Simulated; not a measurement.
**λ, α²F and ρ(T) of Cu(111) film of 5 layers**

The plan: relax Cu(111) film of 5 layers, check its phonons, and, if the lattice is stable, compute its Eliashberg function and ρ(T).

Method: DFT PBE, scalar-relativistic, plane waves, PAW.

### 1. Set-up

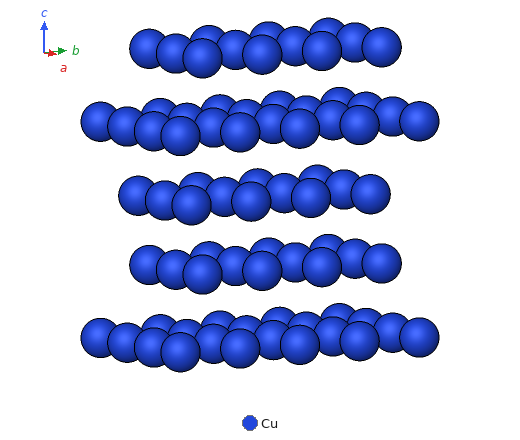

The cell as given, from the side, with the c axis up (copper blue). 3×4×1 cells are drawn. Some periodic images of atoms are drawn too.

The cell holds 5 atoms: 5 Cu. Cell: a = 2.553 Å, b = 2.553 Å, c = 19.337 Å, α = 90.0°, β = 90.0°, γ = 120.0°. It derives from Cu. Vacuum lies along c.

### 2. Relaxation

Lattice constant and positions set the bands and the force constants, so the cell is relaxed first.

Contents of input.yaml:

```yaml
crystal:
  lattice:
    - [2.55266, 0.0, 0.0]
    - [-1.27633, 2.21066, 0.0]
    - [0.0, 0.0, 19.33694]
  atoms:
    - { symbol: Cu, position: [0.0, 0.0, 0.28442973] }
    - { symbol: Cu, position: [0.33333333, 0.66666667, 0.39221486] }
    - { symbol: Cu, position: [0.66666667, 0.33333333, 0.5] }
    - { symbol: Cu, position: [0.0, 0.0, 0.60778514] }
    - { symbol: Cu, position: [0.33333333, 0.66666667, 0.71557027] }
  periodic: [true, true, false]
kpoints:
  mp_grid: { grid: [12, 12, 1] }
hamiltonian:
  xc: pbe
scf:
  occupations: { method: gaussian, width: 0.1 }
output:
  forces: true
  stress: true
  eigenvalues: true
  write_density: true
  write_potential: true
  elf: true
  volumetric_format: npy
relax:
  adjacent_minimum: "off"
  f_tol: 0.005
  max_steps: 80
  cell: { stress_2d_tol: 0.02 }
```

On the command line:

```sh
$ dft run input.yaml --threads 4 --pin off --max-ram 16384MiB --backend cpu --events-out ev --progress --plain --runs-dir out
```

Numbers of over 12 decimals in the logs are rounded to 6 here.

The program printed:

```text
Warning: crystal.periodic: the lattice vector that does not repeat stood 0.000° off the slab's normal, 19.337 Å along it as the deck builds it. The run solves the slab on a vector along the normal, 40.474 Å long, with every atom where it was (on the deck's vector they left 11.00 Å outside them, and the widest stretch free of ions among them is 2.08 Å). A fractional position that the run reports is one of the run's ce [...]
crystal.periodic: the lattice vector that does not repeat stood 0.000° off the slab's normal, 19.337 Å along it as the deck builds it. The run solves the slab on a vector along the normal, 40.474 Å long, with every atom where it was (on the deck's vector they left 11.00 Å outside them, and the widest stretch free of ions among them is 2.08 Å). A fractional position that the run reports is one of the run's cell, which [...]
Engine: dft, aarch64-unknown-linux-gnu
Pseudopotentials: kind: paw
Pseudopotential: Cu, paw, valence charge 19, recommended cutoff 420 eV (normal), Cu.paw
Functional definition: PBE
  parameter kappa = 0.804
  parameter beta = 0.066725
  exchange = pbe_x(kappa = kappa, mu = beta*pi^2/3)
  correlation = pbe_c(beta = beta)
Crystal: 5 atoms, lattice volume = 228.397 Å³
Basis set: ecut = 420 eV, 4557 PW (Γ), exchange–correlation on 36×36×576 points (8 copies of the dense FFT grid, shifted against one another)
Bands: 57, of which v1, the nominal top of the filled ones, is band 48 counted from 1 (47 counted from 0)
Symmetry: 12 space group operations
Space group: P-3m1 (ITA 164), of the structure as read, at distance tolerance 6.1e-5 Å
k-points: 19 of 144
Non-local potential: Cu, projectors of the file, l = 0: 3, l = 1: 2, l = 2: 3, l = 3: 1
PAW form: soft (Blöchl's): semilocal exchange-correlation on the pseudo side does not see the compensation charge
PAW one-centre angular grid: Cu, 590 points (default); XC on 64 Gauss nodes
Initial density: superposition of atomic densities (neutral atoms: chi_scale 0, normalization atom), corrected by the library's trained network
Initial wavefunctions: pseudopotential atomic-orbital guess
Functional: x = pbe(κ = 0.804, μ = 0.219515), c = pbe(β = 0.066725)
SCF iter   1: F=—  HF=-33124.911585 eV  |F-HF|=—  |Δ(HF+E_count)|=         —  Δρ=1.72e-3  dr2=1.52e-2  ethr=1.77e-3  ⟨swp⟩=15.3  Hψ=7031  notcnv=0  defer=17
preconditioner: auto → LDOS  [metal: Δε(μ)=0.074 eV  Ē_g=8.387 eV  σ=0.100 eV  W_gap=0.40  n_scr=30 (ndim 8)  ℏωp=18.2 eV  f_vac=0.711  D(μ)=2.00/eV (n_scr^D=16)  β→1.0]
SCF iter   2: F=—  HF=-33124.919908 eV  |F-HF|=—  |Δ(HF+E_count)|=   8.32e-3  Δρ=2.98e-3  dr2=1.76e-2  ethr=1.60e-5  ⟨swp⟩=3.3  Hψ=2778  notcnv=0  defer=44
SCF iter   3: F=—  HF=-33124.918396 eV  |F-HF|=—  |Δ(HF+E_count)|=   1.51e-3  Δρ=2.39e-3  dr2=8.33e-3  ethr=1.60e-5  ⟨swp⟩=3.5  Hψ=2412  notcnv=0  defer=44
SCF iter   4: F=—  HF=-33124.917071 eV  |F-HF|=—  |Δ(HF+E_count)|=   1.32e-3  Δρ=5.47e-4  dr2=6.64e-4  ethr=8.77e-6  ⟨swp⟩=2.2  Hψ=1456  notcnv=0  defer=44
SCF iter   5: F=—  HF=-33124.917008 eV  |F-HF|=—  |Δ(HF+E_count)|=   6.28e-5  Δρ=2.06e-4  dr2=7.30e-5  ethr=6.99e-7  ⟨swp⟩=2.8  Hψ=1964  notcnv=0  defer=44
SCF iter   6: F=—  HF=-33124.917025 eV  |F-HF|=—  |Δ(HF+E_count)|=   1.71e-5  Δρ=5.00e-5  dr2=6.86e-6  ethr=7.69e-8  ⟨swp⟩=3.1  Hψ=2093  notcnv=0  defer=35
SCF iter   7: F=—  HF=-33124.917030 eV  |F-HF|=—  |Δ(HF+E_count)|=   4.47e-6  Δρ=3.15e-5  dr2=2.54e-6  ethr=7.22e-9  ⟨swp⟩=3.2  Hψ=2200  notcnv=0  defer=35
SCF iter   8: F=—  HF=-33124.917031 eV  |F-HF|=—  |Δ(HF+E_count)|=   1.38e-6  Δρ=2.57e-5  dr2=1.10e-6  ethr=2.68e-9  ⟨swp⟩=2.8  Hψ=1910  notcnv=0  defer=35
SCF iter   9: F=—  HF=-33124.917031 eV  |F-HF|=—  |Δ(HF+E_count)|=   2.33e-7  Δρ=1.35e-5  dr2=4.28e-7  ethr=1.16e-9  ⟨swp⟩=1.8  Hψ=1390  notcnv=0  defer=33
iter 10 did not close the SCF: its close was put off until two iterations running show no level that it waits for move by more than its bar (scf_convergence_deferred on its scf_iter line)
SCF iter  10: F=-33124.917031 eV  HF=-33124.917031 eV  |F-HF|=2.12e-8  |Δ(HF+E_count)|=   1.78e-7  Δρ=4.67e-6  dr2=7.22e-8  ethr=1.05e-10  ⟨swp⟩=24.2  Hψ=12335  notcnv=0
iter 11 did not close the SCF: its close was put off until two iterations running show no level that it waits for move by more than its bar (scf_convergence_deferred on its scf_iter line)
SCF iter  11: F=-33124.917031 eV  HF=-33124.917032 eV  |F-HF|=3.21e-9  |Δ(HF+E_count)|=   3.62e-8  Δρ=2.71e-6  dr2=1.20e-8  ethr=7.60e-11  ⟨swp⟩=13.2  Hψ=9312  notcnv=0
SCF iter  12: F=-33124.917032 eV  HF=-33124.917032 eV  |F-HF|=2.84e-9  |Δ(HF+E_count)|=   4.24e-9  Δρ=4.32e-7  dr2=2.61e-10  ethr=1.27e-11  ⟨swp⟩=11.7  Hψ=8804  notcnv=0
SCF 1 converged in 12 iterations: F = -33124.917032 eV  dr2 = 2.61e-10
  greatest PAW one-centre occupation: 1.000 electrons in one spin orbital (limit 2), on the Cu atom at site 4 (counted from 0), in its partial waves of l = 0
relax step   1: F+E_penalty+E_count = -33124.91703151 eV  Δ(F+E_penalty+E_count) = +0.000e0 eV  max|allowed force component| = 8.127e-3 eV/Å  Δτ_max = 0.0000 Å  P = -0.882 N/m  Ω = 228.397 Å³  fix = [c, alpha, beta]  reactions: c -0.000 N/m  (12 SCF iters, dr2 threshold 1.00e-7 eV, accepted)
Crystal: 5 atoms, lattice volume = 227.908 Å³
Initial density: handed on by an earlier stage of this run
Initial wavefunctions: those handed on with the density
iter 1 solved again at ethr=3.06e-7 eV; its pass at ethr=3.10e-3 eV (dr2=2.90e-4 eV) is discarded
SCF iter   1: F=—  HF=-33124.917720 eV  |F-HF|=—  |Δ(HF+E_count)|=         —  Δρ=4.55e-4  dr2=3.20e-4  ethr=3.06e-7  ⟨swp⟩=3.0  Hψ=4950  notcnv=0
preconditioner: auto → LDOS  [metal: Δε(μ)=0.074 eV  Ē_g=8.445 eV  σ=0.100 eV  W_gap=0.40  n_scr=30 (ndim 8)  ℏωp=18.2 eV  f_vac=0.711  D(μ)=2.13/eV (n_scr^D=16)  β→1.0]
SCF iter   2: F=—  HF=-33124.918098 eV  |F-HF|=—  |Δ(HF+E_count)|=   3.78e-4  Δρ=1.23e-3  dr2=1.89e-3  ethr=3.06e-7  ⟨swp⟩=2.9  Hψ=2337  notcnv=0
SCF iter   3: F=—  HF=-33124.917667 eV  |F-HF|=—  |Δ(HF+E_count)|=   4.30e-4  Δρ=1.51e-4  dr2=3.06e-5  ethr=3.06e-7  ⟨swp⟩=2.9  Hψ=2398  notcnv=0
SCF iter   4: F=—  HF=-33124.917659 eV  |F-HF|=—  |Δ(HF+E_count)|=   8.77e-6  Δρ=2.22e-5  dr2=1.02e-6  ethr=3.22e-8  ⟨swp⟩=3.2  Hψ=2139  notcnv=0
SCF iter   5: F=—  HF=-33124.917660 eV  |F-HF|=—  |Δ(HF+E_count)|=   1.11e-6  Δρ=3.73e-5  dr2=1.76e-6  ethr=5.26e-10  ⟨swp⟩=21.3  Hψ=13922  notcnv=0
iter 6 did not close the SCF: its close was put off until two iterations running show no level that it waits for move by more than its bar (scf_convergence_deferred on its scf_iter line)
[...]
SCF iter   4: F=—  HF=-33124.918052 eV  |F-HF|=—  |Δ(HF+E_count)|=   2.28e-5  Δρ=4.32e-5  dr2=8.79e-6  ethr=8.92e-8  ⟨swp⟩=2.5  Hψ=1698  notcnv=0
SCF iter   5: F=—  HF=-33124.918055 eV  |F-HF|=—  |Δ(HF+E_count)|=   3.60e-6  Δρ=6.38e-5  dr2=5.22e-6  ethr=9.25e-9  ⟨swp⟩=2.9  Hψ=2170  notcnv=0
iter 6 did not close the SCF: its close was put off until two iterations running show no level that it waits for move by more than its bar (scf_convergence_deferred on its scf_iter line)
SCF iter   6: F=-33124.918055 eV  HF=-33124.918055 eV  |F-HF|=6.15e-7  |Δ(HF+E_count)|=   8.02e-7  Δρ=8.76e-6  dr2=1.42e-7  ethr=1.90e-10  ⟨swp⟩=18.8  Hψ=13058  notcnv=0
iter 7 did not close the SCF: its close was put off until two iterations running show no level that it waits for move by more than its bar (scf_convergence_deferred on its scf_iter line)
SCF iter   7: F=-33124.918055 eV  HF=-33124.918055 eV  |F-HF|=2.51e-7  |Δ(HF+E_count)|=   4.75e-7  Δρ=2.98e-6  dr2=1.74e-8  ethr=1.49e-10  ⟨swp⟩=13.6  Hψ=9876  notcnv=0
SCF iter   8: F=-33124.918055 eV  HF=-33124.918055 eV  |F-HF|=5.39e-8  |Δ(HF+E_count)|=   2.04e-7  Δρ=1.44e-6  dr2=4.37e-9  ethr=1.83e-11  ⟨swp⟩=12.1  Hψ=9045  notcnv=0
SCF 3 converged in 8 iterations: F = -33124.918055 eV  dr2 = 4.37e-9
relax step   3: F+E_penalty+E_count = -33124.91805524 eV  Δ(F+E_penalty+E_count) = -3.956e-4 eV  max|allowed force component| = 1.522e-3 eV/Å  Δτ_max = 0.0025 Å  P = +0.004 N/m  Ω = 227.222 Å³  energy of the carried Pulay correction = +2.384e-4 eV  fix = [c, alpha, beta]  reactions: c +0.000 N/m  (8 SCF iters, dr2 threshold 1.80e-7 eV, accepted)
Initial wavefunctions: pseudopotential atomic-orbital guess (no wavefunctions were taken with the density)
iter 1 solved again at ethr=3.41e-6 eV; its pass at ethr=3.10e-3 eV (dr2=3.24e-3 eV) is discarded
SCF iter   1: F=—  HF=-33124.917741 eV  |F-HF|=—  |Δ(HF+E_count)|=         —  Δρ=6.47e-6  dr2=2.25e-8  ethr=3.41e-6  ⟨swp⟩=4.3  Hψ=10223  notcnv=0
eigensolver tolerance schedule: the retry pair's looser diagonalisation over-reported the residual by 143975.58 of it (diagonalisation noise at an unbounded share of the residual, at the tolerance the schedule requests for it); recorded, not acted on — ethr = c·dr2/N_el stays at c = 1.0e-1
preconditioner: auto → LDOS  [metal: Δε(μ)=0.074 eV  Ē_g=8.468 eV  σ=0.100 eV  W_gap=0.39  n_scr=30 (ndim 8)  ℏωp=18.3 eV  f_vac=0.711  D(μ)=2.21/eV (n_scr^D=16)  β→1.0]
SCF iter   2: F=—  HF=-33124.917775 eV  |F-HF|=—  |Δ(HF+E_count)|=   3.47e-5  Δρ=1.76e-5  dr2=5.59e-7  ethr=2.37e-11  ⟨swp⟩=6.9  Hψ=5187  notcnv=0
SCF iter   3: F=—  HF=-33124.917775 eV  |F-HF|=—  |Δ(HF+E_count)|=   4.24e-8  Δρ=2.11e-5  dr2=5.22e-7  ethr=2.37e-11  ⟨swp⟩=4.0  Hψ=2677  notcnv=0
SCF iter   4: F=—  HF=-33124.917775 eV  |F-HF|=—  |Δ(HF+E_count)|=   9.35e-8  Δρ=5.26e-6  dr2=3.80e-8  ethr=2.37e-11  ⟨swp⟩=2.9  Hψ=2422  notcnv=0
SCF iter   5: F=—  HF=-33124.917775 eV  |F-HF|=—  |Δ(HF+E_count)|=   2.28e-8  Δρ=3.17e-6  dr2=1.49e-8  ethr=2.37e-11  ⟨swp⟩=2.4  Hψ=2109  notcnv=0
SCF iter   6: F=—  HF=-33124.917775 eV  |F-HF|=—  |Δ(HF+E_count)|=   3.05e-9  Δρ=3.93e-7  dr2=5.28e-10  ethr=1.57e-11  ⟨swp⟩=3.0  Hψ=2011  notcnv=0
SCF iter   7: F=—  HF=-33124.917775 eV  |F-HF|=—  |Δ(HF+E_count)|=   4.04e-9  Δρ=3.87e-7  dr2=2.64e-10  ethr=1.00e-12  ⟨swp⟩=2.8  Hψ=2339  notcnv=0
SCF iter   8: F=—  HF=-33124.917775 eV  |F-HF|=—  |Δ(HF+E_count)|=   3.66e-9  Δρ=1.04e-7  dr2=1.14e-11  ethr=1.00e-12  ⟨swp⟩=1.6  Hψ=1306  notcnv=0
SCF iter   9: F=—  HF=-33124.917775 eV  |F-HF|=—  |Δ(HF+E_count)|=  2.26e-10  Δρ=5.02e-8  dr2=5.08e-12  ethr=1.00e-12  ⟨swp⟩=1.4  Hψ=1231  notcnv=0
SCF iter  10: F=-33124.917775 eV  HF=-33124.917775 eV  |F-HF|=1.58e-9  |Δ(HF+E_count)|=  1.16e-10  Δρ=2.12e-8  dr2=6.03e-13  ethr=1.00e-12  ⟨swp⟩=12.8  Hψ=7251  notcnv=0
SCF 4 converged in 10 iterations: F = -33124.917775 eV  dr2 = 6.03e-13
relax step   4: F+E_penalty+E_count = -33124.91777520 eV  Δ(F+E_penalty+E_count) = +2.800e-4 eV  max|allowed force component| = 1.556e-3 eV/Å  Δτ_max = 0.0000 Å  P = +0.013 N/m  Ω = 227.222 Å³  fix = [c, alpha, beta]  reactions: c +0.000 N/m  stress off target by 1.34e-2 N/m on what of the cell is left free  SCF on the basis re-selected at this cell (its energy is not comparable with the rows above)  (10 SCF iters)
basis re-selected at this cell: Δ(F+E_penalty+E_count) = +2.800e-4 eV, ΔP = +0.010 N/m vs the last step (what re-selecting the basis moved, of the pressure what is left beyond the Pulay correction that the steps carried, after the strain that the cell walked since its last selection, with what the two solves' SCF thresholds leave and, on support functions, any second-order correction that the steps lacked; it is no m [...]
WARN: The input density's exchange-correlation potential varies sharply where the density is thin. Do not read a vacuum level from v_tot or v_xc, or from such a field of the output density. On a cell that repeats whose density bears no net charge and no dipole along the vacuum's axis use v_es (v_loc + v_h of the components); under efield.dipole_correction with no amplitude use v_es + v_field, which holds any external [...]
SCF converged after 10 iterations
Free energy (F): -33124.917775 eV
Harris-Foulkes:  -33124.917775 eV  (|F-HF|=1.58e-9)
Internal energy: -33124.906750 eV  (E = F + TS)
E sigma→0 (E₀):  -33124.912263 eV
Entropy (-TS):   -0.011025 eV (-2.205 meV/atom)
Fermi energy:    -4.761640 eV
--- Per-component energies (eV) ---
  E_band       = -3827.634501
  E_kinetic    = 1498.841377
  E_local      = -994521.372743  (includes V_loc(G=0)·N_el)
  E_nonlocal   = 1952.515476
  E_hartree    = 495041.429254
  E_xc         = -445.886624
  E_vxc        = -575.206480  (∫ρ·V_xc dr)
  E_paw        = -8317.652719  (= ΣΔE_a)
  E_vpaw       = -2265.272204  (= ΣTr[D̂ρ^β])
  E_aug_tail   = 0.001354  (compensation charges beyond the density's cutoff)
  E_ewald      = 471667.217876
  E_smearing   = -0.011025  (= −TS)
  E_closure    = 0.000000  (closes the sum)
  Σ components = -33124.917775   (vs F -33124.917775, Δ=0.00e0)
--- Forces (eV/Å), atoms counted from 1 ---
  atom   1  Cu     0.00000000     0.00000000    -0.00155614
  atom   2  Cu     0.00000000    -0.00000000     0.00043017
  atom   3  Cu     0.00000000     0.00000000     0.00000000
  atom   4  Cu     0.00000000     0.00000000    -0.00043017
  atom   5  Cu     0.00000000    -0.00000000     0.00155614
  max |Σ_I F_I| component: 2.31e-18 eV/Å
--- 2D stress c σ (N/m, compression-positive) ---
        0.013394      -0.000000       0.000000
        0.000000       0.013394      -0.000000
        0.000000      -0.000000       0.000000
  P = ½ c Tr σ = 0.0134 N/m
--- Band table (eV; the first three rows and the last of 19) ---
  k-point 0: bands = [... 44 lower, -6.6139, -6.3999, -6.3999, -6.3010, -6.3010, -5.7682, -5.0925, -0.5671 (-0.5699°), ... 5 higher]
  k-point 1: bands = [... 44 lower, -6.6198, -6.6138, -6.4004, -6.3084, -6.2972, -5.3048, -4.5081, -0.3946 (-0.3969°), ... 5 higher]
  k-point 2: bands = [... 44 lower, -6.6171, -6.5604, -6.4032, -6.2875, -5.8610, -4.4939, -3.3461, 0.1177 (0.1166°), ... 5 higher]
  k-point 18: bands = [... 44 lower, -6.3647, -1.2739, -1.2739, -1.1047, -0.8451, -0.3159, -0.3159, 0.6773, ... 5 higher]
  ° read free of the cell's end (the report's vacuum.weakly_bound_levels)
--- Relaxed structure (3 steps of the walk, 3 accepted, 1 SCFs on fresh bases) ---
  F+E_penalty+E_count = -33124.91777520 eV   max|allowed force component| = 1.556e-3 eV/Å   (the final SCF, on the basis selected at the relaxed cell)
  cell:  # Å, volume = 227.2220 Å³
    - [2.546083, 0, 0]
    - [-1.273041, 2.204972, 0]
    - [0, 0, 40.473878]
  atoms:
    - { symbol: Cu, position: [2.2204460616580217e-17, 4.4964032319475e-17, 0.135840] }
    - { symbol: Cu, position: [0.333333, 0.666667, 0.187385] }
    - { symbol: Cu, position: [0.666667, 0.333333, 0.238882] }
    - { symbol: Cu, position: [2.220446061658022e-17, 4.4964032319475e-17, 0.290379] }
    - { symbol: Cu, position: [0.333333, 0.666667, 0.341923] }
```

The job ended after 26 s (4 threads of Arm Neoverse V1, shared host; peak memory 0.73 GiB).

The steps of the relaxation:

```
step  energy less that of the first step (eV)  largest force component (eV/Å)  volume (Å³)
   1                                   0.0000                          0.0081       228.40
   2                                  -0.0006                          0.0042       227.91
   3                                  -0.0010                          0.0015       227.22
  4*                                  -0.0007                          0.0016       227.22
```

Relaxation steps marked * repeat the geometry before them on a plane-wave basis chosen anew for their cell, so energy and pressure can jump there.

Forces are held to the 12 operations that the run works with; a distortion that breaks them can't arise in this run.

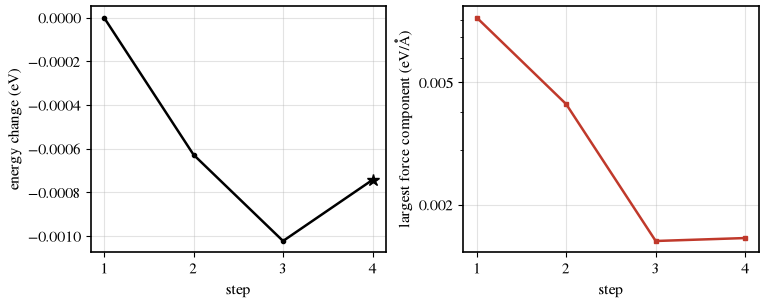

Energy and largest force along the relaxation. Stars mark steps on a basis chosen anew.

```csv
cell as run,before,after,change
a (Å),2.553,2.546,-0.3 %
b (Å),2.553,2.546,-0.3 %
```

This step gave:

* metallic on mesh: yes
* gap on the k-mesh: 0 eV

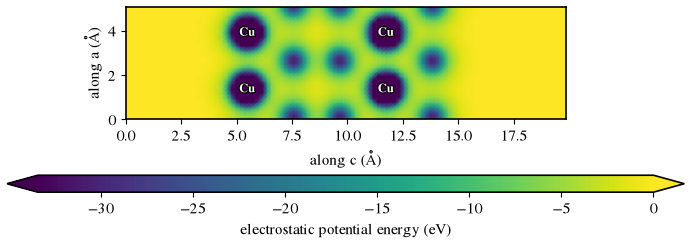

Electrostatic potential energy in the ca plane at fractional y = 0.000, with atoms of Cu within 0.2 Å of it. With pseudopotentials it is smooth inside the atoms' cores, unlike the true potential. The map starts off the cell's origin, so that atoms lie inside it. The far vacuum is left out of the map.

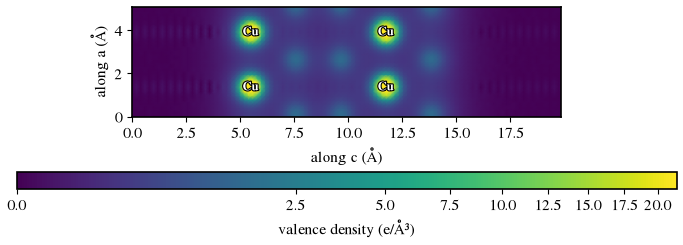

Valence density in the ca plane at fractional y = 0.000, with atoms of Cu within 0.2 Å of it. It is the smooth field of the valence electrons, not physical close to the nuclei. The map starts off the cell's origin, so that atoms lie inside it. The colour scale is stretched toward low values. The far vacuum is left out of the map.

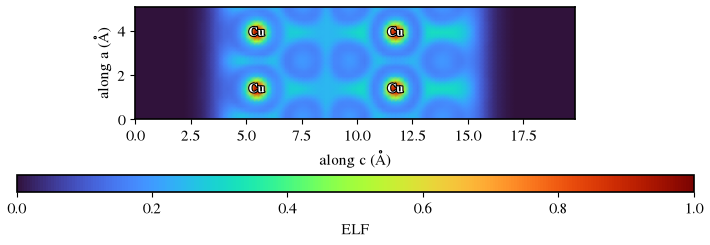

ELF in the ca plane at fractional y = 0.000, with atoms of Cu within 0.2 Å of it. It is the smooth field of the valence electrons, not physical close to the nuclei. The map starts off the cell's origin, so that atoms lie inside it. The far vacuum is left out of the map.

(Part 1 of 3 ends here.)

[Logs are printed without paths, hosts, clocks, repeated set-up lines and the standing remarks that a program may print on its own settings, such as how far it seeks lower states.]

[Hosts, paths, dates, database ids (printed as entryN), source tags and the programs' standing remarks are cut or masked in the printed files.]
